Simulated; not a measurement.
```yaml
atoms:
  - { symbol: C, position_ang: [-1.5959, -0.2267, 1.1724] }
  - { symbol: Ca, position_ang: [0.9527, 0.9320, 0.2991] }
  - { symbol: F, position_ang: [2.6002, 1.9507, -0.0991] }
  - { symbol: N, position_ang: [-0.8480, 0.9679, 1.4590] }
  - { symbol: H, position_ang: [-2.5963, -0.0715, 0.7090] }
  - { symbol: H, position_ang: [-1.7614, -0.9121, 2.0341] }
  - { symbol: H, position_ang: [-1.0492, -0.8613, 0.4255] }
  - { symbol: H, position_ang: [-1.3546, 1.5323, 2.1365] }
```

Geometry: PBE0-D3(BJ)/def2-SVP.

Theory: isolated molecule in a Gaussian basis; Kohn-Sham density functional theory, functional PBE0.

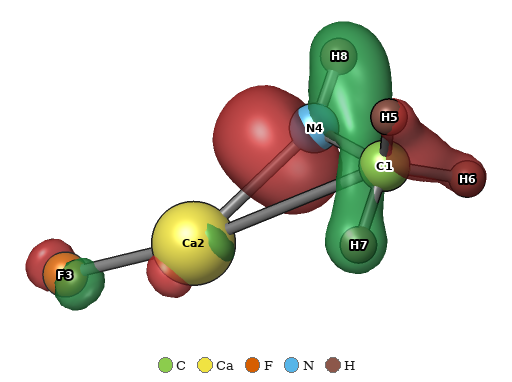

CH₄CaFN. The HOMO−1 at ±0.2 Å⁻³ᐟ² (green and red are the two phases), seen at a tilt.

> What is the character of this orbital?

By Hirshfeld shares it lies mainly on N4 (about 55 %), C1 (about 10 %), Ca2 (about 10 %) and H8 (about 5 %). Its energy is −7.64 eV.

Cost: the run behind this (8 atoms in its input) needed 4.8 s on 2 threads of Arm Neoverse V1. The command was `dft run input.yaml --threads 2 --pin off --max-ram 4350MiB --events-out events.jsonl --progress --plain --runs-dir runs`. The host was shared with other jobs. The program was a development build.
